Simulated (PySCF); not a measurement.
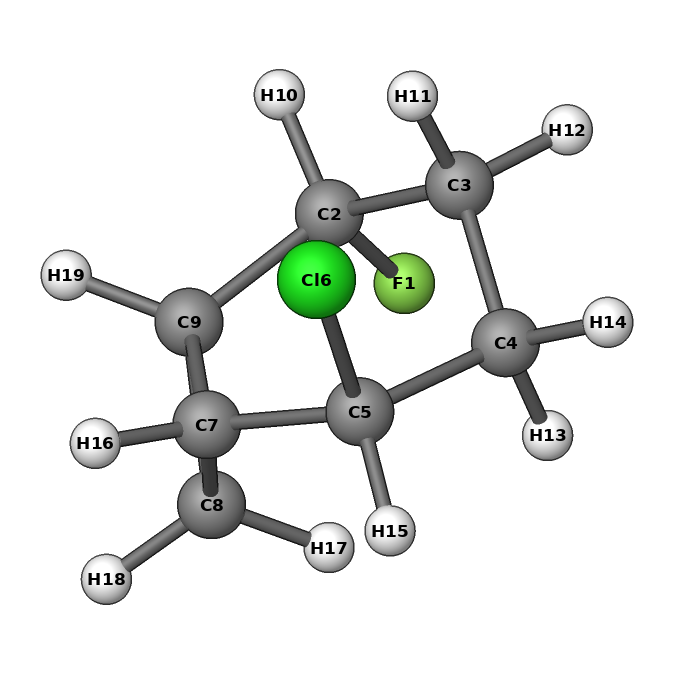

The questions are on IAO charges. The computed structure is the end point of a PBE0-D3(BJ)/def2-SVP optimisation. No frequency run is at hand to confirm it as a minimum. Properties computed with PBE0/pcSseg-1 in acetonitrile (IEF-PCM) (PySCF 2.14.0).

List the IAO charges.

```tsv
atom	value (e)
F1	−0.35
C2	0.17
C3	−0.27
C4	−0.26
C5	−0.07
Cl6	−0.17
C7	−0.14
C8	−0.28
C9	−0.17
H10	0.15
H11	0.15
H12	0.15
H13	0.15
H14	0.16
H15	0.17
H16	0.16
H17	0.15
H18	0.16
H19	0.16
```

Cost: the PBE0/pcSseg-1 NMR shielding run behind this (19 atoms in its input) took 2.1 min on one thread (processor not recorded).
